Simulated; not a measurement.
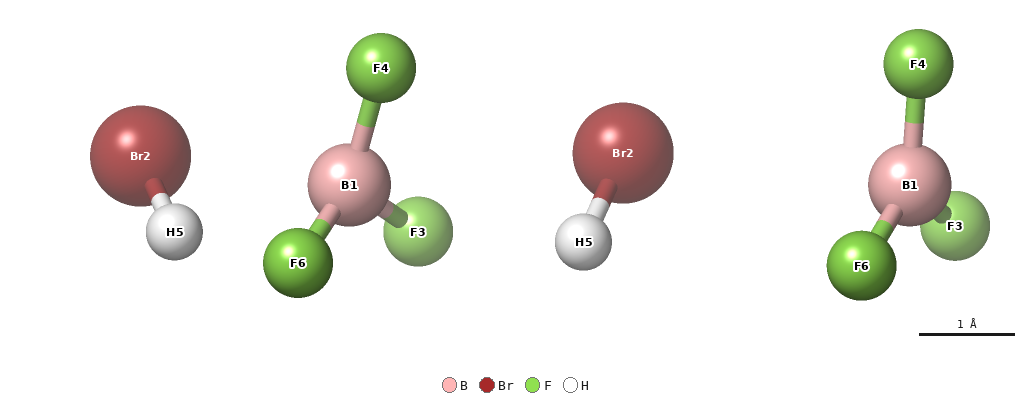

Two geometries of BHBrF₃ (started from a transition state, displaced along its imaginary mode), drawn at one scale. One is the start of a relaxation, the other its converged end. The picture is a ball-and-stick view, seen from a free direction.

These are results of RKS PBE0-D4/def2-TZVP, not measurements. (force threshold 0.005 eV/Å; at most 200 steps)

Which one is relaxed?

Answer. The right one is the relaxed one. The largest move after the best rigid fit is that of H5, 1.13 Å. Largest moves by element: H 1.13 Å, F 0.54 Å, B 0.49 Å, Br 0.37 Å. Some distances before and after: B1–Br2 2.408 → 3.260 Å, Br2–F6 2.665 → 3.453 Å, Br2–H5 1.349 → 1.422 Å, B1–F3 1.351 → 1.312 Å. Bond angles that change, for instance: F3–B1–F4 116.6° → 120.1°. Over 18 accepted moves (19 points after the start) the energy falls by 1.114 eV. Largest force component: 5 eV/Å at the start, 0.0022 eV/Å at the end. The line search rejected the trial step at point 10 of the run, counted from 0. The run took 50 s on 4 threads of Arm Neoverse V1, on a shared host.
